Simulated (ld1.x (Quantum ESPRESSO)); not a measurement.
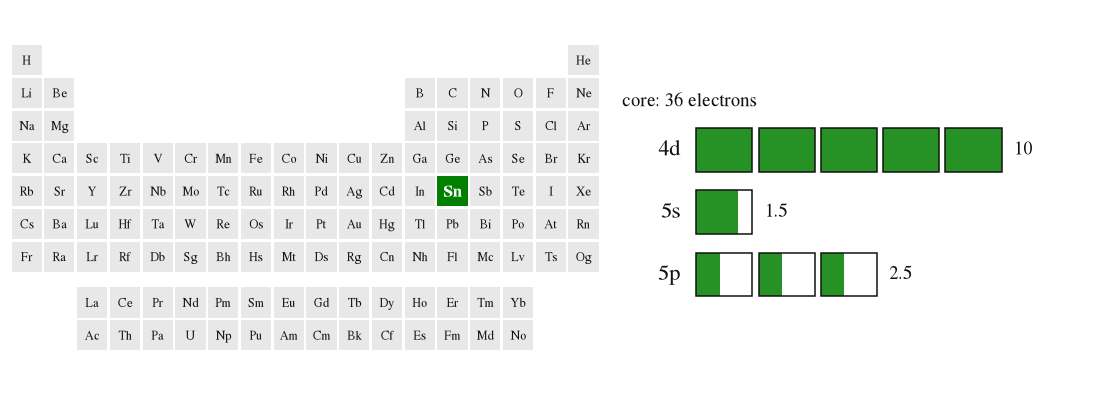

Left, the place of tin in the periodic table; right, the valence shells of the reference configuration: a box for each of the 2l + 1 orbitals, shaded by the share of the shell that is filled, with the electron count at the right.

## Run report: Sn, pseudopotential generation (part 1 of 2)

- system: tin (Sn, Z = 50), core [Kr], reference valence 4d10 5s1.5 5p2.5, valence charge 14.
- method: RRKJ potential, LDA (PZ), scalar-relativistic, made with ld1.x (Quantum ESPRESSO) 7.5

Summary:

- outcome: generated, with a ghost state
- cutoffs needed: 70 Ry and 160 Ry (the cutoffs, on a coarse ladder, from which the occupation-weighted sum of valence levels, in a spherical-Bessel basis at the reference potential, stays within 10 and 1 mRy of its value at 400 Ry); ghost states and empty shells don't enter this sum
- ghost test: ghost state below the valence levels: p at -217.7 eV (spherical-Bessel basis up to 400 Ry, 20 bohr box)
- largest excitation error: +64 meV (all-electron minus pseudo) for 4d10 5s0 5p0, out of 7 test configurations
- range over which the phases arctan(r u′/u) at the test radius agree within 0.05 rad (a looser test near the poles than one of phase shifts): s: up to about -0.3 Ry; p: over the whole range computed; d: up to about 1.0 Ry
- hardware: 1 CPU thread, shared host
- wall time: 1.6 s

Remarks:

The potential has a bound ghost state, so it can't be used as it stands.

Input file:
```
 &input
   title='Sn', zed=50., rel=1, dft='PZ', iswitch=3,
   config='[Kr] 4d10 5s1.5 5p2.5',
   nld=3, rlderiv=1.90, eminld=-4.0, emaxld=5.0, deld=0.02
 /
 &inputp
   pseudotype=2, tm=.false., rho0=0.02, lloc=0,
   nlcc=.false.,
   file_pseudopw='Sn.UPF', file_wfcaegen='ae.wfc', file_wfcncgen='nc.wfc', file_beta='beta', file_chi='chi'
 /
3
5P  2  1   2.50   0.00  1.75  1.75  0.0
4D  3  2  10.00   0.00  1.65  1.65  0.0
5S  1  0   1.50   0.00  1.45  1.45  0.0
 &test
   configts(1)='4d10 5s1.5 5p2.5'
 /
```

Input of the test run:
```
 &input
   title='Sn', zed=50., rel=1, dft='PZ', iswitch=2,
   config='[Kr] 4d10 5s1.5 5p2.5'
 /
 &test
   file_pseudo='Sn.UPF', nconf=10,
   configts(1)='4d10 5s1.5 5p2.5',
   configts(2)='4d10 5s2 5p2',
   configts(3)='4d10 5s2 5p1',
   configts(4)='4d10 5s2 5p0',
   configts(5)='4d10 5s2 5p2.3',
   configts(6)='4d10 5s1 5p3',
   configts(7)='4d10 5s0 5p0',
   configts(8)='4d10 5s1 5p0',
   configts(9)='4d10 5s1.5 5p2.5', lsdts(9)=1,
   configts(10)='4d10 5s2 5p2', lsdts(10)=1
 /
```

Launched with:
```bash
ld1.x < Sn.in > Sn.out
```

Output:
```
     Program LD1 v.7.5
     --------------------------- All-electron run ----------------------------

     Sn
     scalar relativistic calculation

     atomic number is 50.00
     dft =PZ   lsd =0 sic =0 latt =0  beta=0.20 tr2=1.0E-14
     Exchange-correlation= PZ
                           (   1   1   0   0   0   0   0)
     mesh =1243 r(mesh) = 100.78374 a.u. xmin = -7.00 dx = 0.01250
     1 Ry =  13.60569312 eV, c = 137.03599908

     n l     nl                  e(Ry)          e(Ha)          e(eV)
     1 0     1S 1( 2.00)     -2130.0606     -1065.0303    -28980.9502
     2 0     2S 1( 2.00)      -321.6784      -160.8392     -4376.6572
     2 1     2P 1( 6.00)      -288.9533      -144.4767     -3931.4104
     3 0     3S 1( 2.00)       -62.0826       -31.0413      -844.6773
     3 1     3P 1( 6.00)       -51.3878       -25.6939      -699.1667
     4 0     4S 1( 2.00)        -9.8805        -4.9402      -134.4305
     4 1     4P 1( 6.00)        -6.6393        -3.3196       -90.3321
     3 2     3D 1(10.00)       -34.8732       -17.4366      -474.4739
     4 2     4D 1(10.00)        -1.9583        -0.9791       -26.6435
     5 0     5S 1( 1.50)        -0.8278        -0.4139       -11.2635
     5 1     5P 1( 2.50)        -0.3078        -0.1539        -4.1872

     final scf error:  3.9E-15 reached in  35 iterations

     Etot =  -12343.474254 Ry,   -6171.737127 Ha, -167941.522768 eV

     Ekin =   12884.336007 Ry,    6442.168003 Ha,  175300.321800 eV
     Encl =  -29856.928950 Ry,  -14928.464475 Ha, -406224.212893 eV
     Eh   =    4947.812894 Ry,    2473.906447 Ha,   67318.423860 eV
     Exc  =    -318.694204 Ry,    -159.347102 Ha,   -4336.055534 eV

     normalization and overlap integrals

     s(1S/1S) =  1.000000  <r> =   0.0291  <r2> =    0.0011  r(max) =   0.0188
     s(2S/2S) =  1.000000  <r> =   0.1256  <r2> =    0.0186  r(max) =   0.1068
     s(2P/2P) =  1.000000  <r> =   0.1096  <r2> =    0.0147  r(max) =   0.0853
     s(3S/3S) =  1.000000  <r> =   0.3399  <r2> =    0.1321  r(max) =   0.3090
     s(3P/3P) =  1.000000  <r> =   0.3381  <r2> =    0.1327  r(max) =   0.3013
     s(4S/4S) =  1.000000  <r> =   0.8183  <r2> =    0.7582  r(max) =   0.7412
     s(4P/4P) =  1.000000  <r> =   0.8857  <r2> =    0.8973  r(max) =   0.7890
     s(3D/3D) =  1.000000  <r> =   0.3148  <r2> =    0.1177  r(max) =   0.2498
     s(4D/4D) =  1.000000  <r> =   1.0992  <r2> =    1.4387  r(max) =   0.8829
     s(5S/5S) =  1.000000  <r> =   2.3648  <r2> =    6.3883  r(max) =   1.9897
     s(5P/5P) =  1.000000  <r> =   3.1631  <r2> =   11.6900  r(max) =   2.5231

     ------------------------ End of All-electron run ------------------------

     --------------------- Generating NC pseudopotential ---------------------

      Generating local pot.: lloc=0, matching radius rcloc =   1.4500

      Wfc   5P  rcut= 1.756  Estimated cut-off energy=       54.24 Ry
      This function has    0 nodes for 0 < r <    1.756

      Wfc   4D  rcut= 1.670  Estimated cut-off energy=       85.26 Ry
      This function has    0 nodes for 0 < r <    1.670

     ------------------- End of pseudopotential generation -------------------

     --------------------------- All-electron run ----------------------------

     Sn
     scalar relativistic calculation

     atomic number is 50.00
     dft =PZ   lsd =0 sic =0 latt =0  beta=0.20 tr2=1.0E-14
     Exchange-correlation= PZ
                           (   1   1   0   0   0   0   0)
     mesh =1243 r(mesh) = 100.78374 a.u. xmin = -7.00 dx = 0.01250
     1 Ry =  13.60569312 eV, c = 137.03599908

     n l     nl                  e(Ry)          e(Ha)          e(eV)
     1 0     1S 1( 2.00)     -2130.0606     -1065.0303    -28980.9502
     2 0     2S 1( 2.00)      -321.6784      -160.8392     -4376.6572
     2 1     2P 1( 6.00)      -288.9533      -144.4767     -3931.4104
     3 0     3S 1( 2.00)       -62.0826       -31.0413      -844.6773
     3 1     3P 1( 6.00)       -51.3878       -25.6939      -699.1667
     4 0     4S 1( 2.00)        -9.8805        -4.9402      -134.4305
     4 1     4P 1( 6.00)        -6.6393        -3.3196       -90.3321
     3 2     3D 1(10.00)       -34.8732       -17.4366      -474.4739
     4 2     4D 1(10.00)        -1.9583        -0.9791       -26.6435
     5 0     5S 1( 1.50)        -0.8278        -0.4139       -11.2635
     5 1     5P 1( 2.50)        -0.3078        -0.1539        -4.1872

     final scf error:  3.9E-15 reached in  35 iterations

     Etot =  -12343.474254 Ry,   -6171.737127 Ha, -167941.522768 eV

     Ekin =   12884.336007 Ry,    6442.168003 Ha,  175300.321800 eV
     Encl =  -29856.928950 Ry,  -14928.464475 Ha, -406224.212893 eV
     Eh   =    4947.812894 Ry,    2473.906447 Ha,   67318.423860 eV
     Exc  =    -318.694204 Ry,    -159.347102 Ha,   -4336.055534 eV

     normalization and overlap integrals

     s(1S/1S) =  1.000000  <r> =   0.0291  <r2> =    0.0011  r(max) =   0.0188
     s(2S/2S) =  1.000000  <r> =   0.1256  <r2> =    0.0186  r(max) =   0.1068
     s(2P/2P) =  1.000000  <r> =   0.1096  <r2> =    0.0147  r(max) =   0.0853
     s(3S/3S) =  1.000000  <r> =   0.3399  <r2> =    0.1321  r(max) =   0.3090
     s(3P/3P) =  1.000000  <r> =   0.3381  <r2> =    0.1327  r(max) =   0.3013
     s(4S/4S) =  1.000000  <r> =   0.8183  <r2> =    0.7582  r(max) =   0.7412
     s(4P/4P) =  1.000000  <r> =   0.8857  <r2> =    0.8973  r(max) =   0.7890
     s(3D/3D) =  1.000000  <r> =   0.3148  <r2> =    0.1177  r(max) =   0.2498
     s(4D/4D) =  1.000000  <r> =   1.0992  <r2> =    1.4387  r(max) =   0.8829
     s(5S/5S) =  1.000000  <r> =   2.3648  <r2> =    6.3883  r(max) =   1.9897
     s(5P/5P) =  1.000000  <r> =   3.1631  <r2> =   11.6900  r(max) =   2.5231

     ------------------------ End of All-electron run ------------------------

     Computing logarithmic derivative in   1.90455
     Computing logarithmic derivative in   1.90455
     Computing the partial wave expansion
       no projector for channel:   0
     R is outside the sphere for l=    1 j= 0.00
     R is outside the sphere for l=    2 j= 0.00

     ---------------------- Testing the pseudopotential ----------------------

     Sn
     scalar relativistic calculation

     atomic number is 50.00   valence charge is 14.00
     dft =PZ   lsd =0 sic =0 latt =0  beta=0.20 tr2=1.0E-14
     mesh =1243 r(mesh) = 100.78374 xmin = -7.00 dx = 0.01250

     n l     nl             e AE (Ry)        e PS (Ry)    De AE-PS (Ry)
     3 2     4D   1(10.00)       -1.95826       -1.95827        0.00000
     1 0     5S   1( 1.50)       -0.82785       -0.82784       -0.00001
     2 1     5P   1( 2.50)       -0.30775       -0.30775       -0.00000

     eps = 6.0E-15  iter = 19

     Etot =  -12343.474254 Ry,   -6171.737127 Ha, -167941.522768 eV
     Etotps =  -134.108335 Ry,     -67.054167 Ha,   -1824.636851 eV

     Ekin =      96.174513 Ry,      48.087256 Ha,    1308.520910 eV
     Encl =    -174.609893 Ry,     -87.304946 Ha,   -2375.688619 eV
     Ehrt =     117.442090 Ry,      58.721045 Ha,    1597.881030 eV
     Ecxc =     -15.806872 Ry,      -7.903436 Ha,    -215.063443 eV
     Epseu=    -157.308173 Ry,     -78.654087 Ha,   -2140.286728 eV

     ---------------------- End of pseudopotential test ----------------------
```

Output of the test run (extracts):
```
     ---------------------- Testing the pseudopotential ----------------------

     Sn
     scalar relativistic calculation

     atomic number is 50.00   valence charge is 14.00
     dft =PZ   lsd =0 sic =0 latt =0  beta=0.20 tr2=1.0E-14
     mesh =1243 r(mesh) = 100.78374 xmin = -7.00 dx = 0.01250

     n l     nl             e AE (Ry)        e PS (Ry)    De AE-PS (Ry)
     3 2     4D   1(10.00)       -1.95826       -1.95827        0.00000
     1 0     5S   1( 1.50)       -0.82785       -0.82784       -0.00001
     2 1     5P   1( 2.50)       -0.30775       -0.30775       -0.00000

     eps = 1.2E-15  iter = 18

     Etot =  -12343.474255 Ry,   -6171.737127 Ha, -167941.522779 eV
     Etotps =  -134.108336 Ry,     -67.054168 Ha,   -1824.636865 eV

     Ekin =      96.174512 Ry,      48.087256 Ha,    1308.520895 eV
     Encl =    -174.609893 Ry,     -87.304947 Ha,   -2375.688624 eV
     Ehrt =     117.442090 Ry,      58.721045 Ha,    1597.881032 eV
     Ecxc =     -15.806872 Ry,      -7.903436 Ha,    -215.063443 eV
     Epseu=    -157.308173 Ry,     -78.654086 Ha,   -2140.286724 eV

     ---------------------- End of pseudopotential test ----------------------

     ---------------------- Testing the pseudopotential ----------------------

     Sn
     scalar relativistic calculation

     atomic number is 50.00   valence charge is 14.00
     dft =PZ   lsd =0 sic =0 latt =0  beta=0.20 tr2=1.0E-14
     mesh =1243 r(mesh) = 100.78374 xmin = -7.00 dx = 0.01250

     n l     nl             e AE (Ry)        e PS (Ry)    De AE-PS (Ry)
     3 2     4D   1(10.00)       -1.90340       -1.90224       -0.00116
     1 0     5S   1( 2.00)       -0.79485       -0.79529        0.00044
     2 1     5P   1( 2.00)       -0.28469       -0.28477        0.00008

     eps = 9.3E-15  iter = 22

     Etot =  -12343.731820 Ry,   -6171.865910 Ha, -167945.027140 eV
     Etotps =  -134.366009 Ry,     -67.183005 Ha,   -1828.142686 eV
     dEtot_ae =      -0.257566 Ry
     dEtot_ps =      -0.257673 Ry,   Delta E=       0.000107 Ry

     Ekin =      95.964428 Ry,      47.982214 Ha,    1305.662561 eV
     Encl =    -175.661944 Ry,     -87.830972 Ha,   -2390.002500 eV
     Ehrt =     118.128399 Ry,      59.064199 Ha,    1607.218743 eV
     Ecxc =     -15.862780 Ry,      -7.931390 Ha,    -215.824110 eV
     Epseu=    -156.934113 Ry,     -78.467056 Ha,   -2135.197379 eV

     ---------------------- End of pseudopotential test ----------------------

     ---------------------- Testing the pseudopotential ----------------------

     Sn
     scalar relativistic calculation

     atomic number is 50.00   valence charge is 14.00
     dft =PZ   lsd =0 sic =0 latt =0  beta=0.20 tr2=1.0E-14
     mesh =1243 r(mesh) = 100.78374 xmin = -7.00 dx = 0.01250

     n l     nl             e AE (Ry)        e PS (Ry)    De AE-PS (Ry)
     3 2     4D   1(10.00)       -2.49354       -2.48836       -0.00518  !
     1 0     5S   1( 2.00)       -1.33488       -1.33475       -0.00013
     2 1     5P   1( 1.00)       -0.77361       -0.77340       -0.00020

     eps = 9.0E-15  iter = 16

     Etot =  -12343.210118 Ry,   -6171.605059 Ha, -167937.929014 eV
     Etotps =  -133.844180 Ry,     -66.922090 Ha,   -1821.042833 eV
     dEtot_ae =       0.264137 Ry
     dEtot_ps =       0.264156 Ry,   Delta E=      -0.000020 Ry

     Ekin =      95.809616 Ry,      47.904808 Ha,    1303.556230 eV
     Encl =    -167.396973 Ry,     -83.698487 Ha,   -2277.551845 eV
     Ehrt =     110.335239 Ry,      55.167619 Ha,    1501.187400 eV
     Ecxc =     -15.441602 Ry,      -7.720801 Ha,    -210.093700 eV
     Epseu=    -157.150459 Ry,     -78.575229 Ha,   -2138.140919 eV

     ---------------------- End of pseudopotential test ----------------------

     ---------------------- Testing the pseudopotential ----------------------

     Sn
     scalar relativistic calculation

     atomic number is 50.00   valence charge is 14.00
     dft =PZ   lsd =0 sic =0 latt =0  beta=0.20 tr2=1.0E-14
     mesh =1243 r(mesh) = 100.78374 xmin = -7.00 dx = 0.01250

     n l     nl             e AE (Ry)        e PS (Ry)    De AE-PS (Ry)
     3 2     4D   1(10.00)       -3.18876       -3.17531       -0.01345  !
     1 0     5S   1( 2.00)       -1.95023       -1.94840       -0.00183
     2 1     5P   1( 0.00)       -1.33277       -1.33122       -0.00155

     eps = 7.8E-15  iter = 14

     Etot =  -12342.161717 Ry,   -6171.080858 Ha, -167923.664793 eV
     Etotps =  -132.796268 Ry,     -66.398134 Ha,   -1806.785270 eV
     dEtot_ae =       1.312538 Ry
     dEtot_ps =       1.312068 Ry,   Delta E=       0.000470 Ry

     Ekin =      95.600823 Ry,      47.800412 Ha,    1300.715462 eV
     Encl =    -157.657049 Ry,     -78.828524 Ha,   -2145.033422 eV
     Ehrt =     101.816659 Ry,      50.908330 Ha,    1385.286223 eV
     Ecxc =     -14.955379 Ry,      -7.477690 Ha,    -203.478303 eV
     Epseu=    -157.601323 Ry,     -78.800661 Ha,   -2144.275230 eV

     ---------------------- End of pseudopotential test ----------------------

     ---------------------- Testing the pseudopotential ----------------------

     Sn
     scalar relativistic calculation

     atomic number is 50.00   valence charge is 14.00
     dft =PZ   lsd =0 sic =0 latt =0  beta=0.20 tr2=1.0E-14
     mesh =1243 r(mesh) = 100.78374 xmin = -7.00 dx = 0.01250

     n l     nl             e AE (Ry)        e PS (Ry)    De AE-PS (Ry)
     3 2     4D   1(10.00)       -1.75406       -1.75350       -0.00056
     1 0     5S   1( 2.00)       -0.65434       -0.65482        0.00048
     2 1     5P   1( 2.30)       -0.15792       -0.15799        0.00007

     eps = 7.7E-15  iter = 34

     Etot =  -12343.797905 Ry,   -6171.898953 Ha, -167945.926273 eV
     Etotps =  -134.432136 Ry,     -67.216068 Ha,   -1829.042382 eV
     dEtot_ae =      -0.323651 Ry
     dEtot_ps =      -0.323800 Ry,   Delta E=       0.000149 Ry

     Ekin =      95.995176 Ry,      47.997588 Ha,    1306.080901 eV
     Encl =    -177.749578 Ry,     -88.874789 Ha,   -2418.406212 eV
     Ehrt =     120.200555 Ry,      60.100278 Ha,    1635.411870 eV
     Ecxc =     -15.967334 Ry,      -7.983667 Ha,    -217.246648 eV
     Epseu=    -156.910954 Ry,     -78.455477 Ha,   -2134.882294 eV

     ---------------------- End of pseudopotential test ----------------------

     ---------------------- Testing the pseudopotential ----------------------

     Sn
     scalar relativistic calculation

     atomic number is 50.00   valence charge is 14.00
     dft =PZ   lsd =0 sic =0 latt =0  beta=0.20 tr2=1.0E-14
     mesh =1243 r(mesh) = 100.78374 xmin = -7.00 dx = 0.01250

     n l     nl             e AE (Ry)        e PS (Ry)    De AE-PS (Ry)
     3 2     4D   1(10.00)       -2.01099       -2.01284        0.00185
     1 0     5S   1( 1.00)       -0.85910       -0.85865       -0.00045
     2 1     5P   1( 3.00)       -0.32957       -0.32950       -0.00006

     eps = 2.5E-15  iter = 21

     Etot =  -12343.211848 Ry,   -6171.605924 Ha, -167937.952552 eV
     Etotps =  -133.846007 Ry,     -66.923004 Ha,   -1821.067698 eV
     dEtot_ae =       0.262407 Ry
     dEtot_ps =       0.262329 Ry,   Delta E=       0.000078 Ry

     Ekin =      96.389786 Ry,      48.194893 Ha,    1311.449852 eV
     Encl =    -173.567218 Ry,     -86.783609 Ha,   -2361.502303 eV
     Ehrt =     116.781783 Ry,      58.390892 Ha,    1588.897106 eV
     Ecxc =     -15.754671 Ry,      -7.877335 Ha,    -214.353214 eV
     Epseu=    -157.695688 Ry,     -78.847844 Ha,   -2145.559139 eV

     ---------------------- End of pseudopotential test ----------------------

     ---------------------- Testing the pseudopotential ----------------------

     Sn
     scalar relativistic calculation

     atomic number is 50.00   valence charge is 14.00
     dft =PZ   lsd =0 sic =0 latt =0  beta=0.20 tr2=1.0E-14
     mesh =1243 r(mesh) = 100.78374 xmin = -7.00 dx = 0.01250

     n l     nl             e AE (Ry)        e PS (Ry)    De AE-PS (Ry)
     3 2     4D   1(10.00)       -4.99046       -4.99188        0.00142
     1 0     5S   1( 0.00)       -3.43052       -3.43082        0.00031
     2 1     5P   1( 0.00)       -2.67692       -2.67189       -0.00503  !

     eps = 2.7E-16  iter =  9

     Etot =  -12336.795630 Ry,   -6168.397815 Ha, -167850.655461 eV
     Etotps =  -127.434389 Ry,     -63.717195 Ha,   -1733.833195 eV
     dEtot_ae =       6.678625 Ry
     dEtot_ps =       6.673947 Ry,   Delta E=       0.004678 Ry

     Ekin =      96.136441 Ry,      48.068220 Ha,    1308.002913 eV
     Encl =    -130.100651 Ry,     -65.050326 Ha,   -1770.109536 eV
     Ehrt =      81.794993 Ry,      40.897497 Ha,    1112.877577 eV
     Ecxc =     -13.673703 Ry,      -6.836851 Ha,    -186.040201 eV
     Epseu=    -161.591470 Ry,     -80.795735 Ha,   -2198.563949 eV

     ---------------------- End of pseudopotential test ----------------------

     ---------------------- Testing the pseudopotential ----------------------

     Sn
     scalar relativistic calculation

     atomic number is 50.00   valence charge is 14.00
     dft =PZ   lsd =0 sic =0 latt =0  beta=0.20 tr2=1.0E-14
     mesh =1243 r(mesh) = 100.78374 xmin = -7.00 dx = 0.01250

     n l     nl             e AE (Ry)        e PS (Ry)    De AE-PS (Ry)
     3 2     4D   1(10.00)       -4.06254       -4.04665       -0.01589  !
     1 0     5S   1( 1.00)       -2.67965       -2.67595       -0.00371
     2 1     5P   1( 0.00)       -1.99607       -1.99162       -0.00446

     eps = 8.2E-15  iter = 14

     Etot =  -12339.850130 Ry,   -6169.925065 Ha, -167892.214057 eV
     Etotps =  -130.487294 Ry,     -65.243647 Ha,   -1775.370078 eV
     dEtot_ae =       3.624124 Ry
     dEtot_ps =       3.621042 Ry,   Delta E=       0.003082 Ry

     Ekin =      95.837157 Ry,      47.918578 Ha,    1303.930947 eV
     Encl =    -144.572125 Ry,     -72.286063 Ha,   -1967.003969 eV
     Ehrt =      91.819935 Ry,      45.909967 Ha,    1249.273857 eV
     Ecxc =     -14.315329 Ry,      -7.157665 Ha,    -194.769974 eV
     Epseu=    -159.256932 Ry,     -79.628466 Ha,   -2166.800939 eV

     ---------------------- End of pseudopotential test ----------------------
```

(Continued in part 2.)
